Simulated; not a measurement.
## Ligand exchange: GaH3 + CuI → GaH2I + CuH

Species: GaH3 `[GaH3]`, singlet; CuI, singlet; GaH2I `[GaH2][I]`, singlet; CuH, singlet. The partners trade H for I: Ga–H and Cu–I bonds give way to Ga–I and Cu–H.

Shapes, held fixed at every level: PBE0-D4/def2-TZVP. Programs: an electronic-structure code. The zero-point and thermal change to 298 K, harmonic and unscaled (PBE0-D4/def2-TZVP), is -2.5 kJ/mol.

| level | kind | ΔH(298 K) (kJ/mol) | core time (sum over the molecules) |
| --- | --- | --- | --- |
| HF/def2-TZVPP | Hartree–Fock | +72.3 | – |
| SPW92/def2-TZVPP | LDA | +1.0 | 3.8 s |
| r2SCAN-D4/def2-TZVPP | meta-GGA | +14.0 | 12 s |
| PBE0-D4/def2-TZVPP | global hybrid | +23.6 | 7.3 s |
| r2SCAN0-D4/def2-TZVPP | global hybrid | +28.7 | 12 s |
| wB97X-V/def2-TZVPP | range-separated hybrid | +33.0 | 19 s |
| wB97M-V/def2-TZVPP | range-separated hybrid | +28.1 | 27 s |

wB97M-V/def2-TZVPP gives ΔH(298 K) = +28.1 kJ/mol; the levels span +1.0 to +72.3. The median of the levels is +28.1. No measured value is set beside it here. For atoms past krypton def2 sets carry core potentials with scalar relativity. Relativity is left out for Ga unless named. Core time is wall time times threads, on shared x86 and Arm servers, and rough.

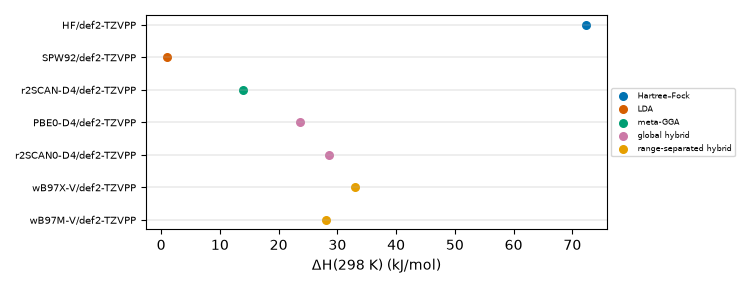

The values of the table, level by level.

Timing: 32 timed runs behind this (inputs of 2 to 4 atoms) took 0.36 to 29 s of wall time each (median 1.9 s), on 2 threads of AMD EPYC 7R13 (where recorded). Among them: PBE0-D4/def2-TZVPP single point (4 runs), 0.55 to 1.3 s each; PBE0-D4/def2-TZVP vibrational analysis (4 runs), 6 to 29 s each. This isn't a like-for-like benchmark. Some hosts were shared, and the program was a development build.
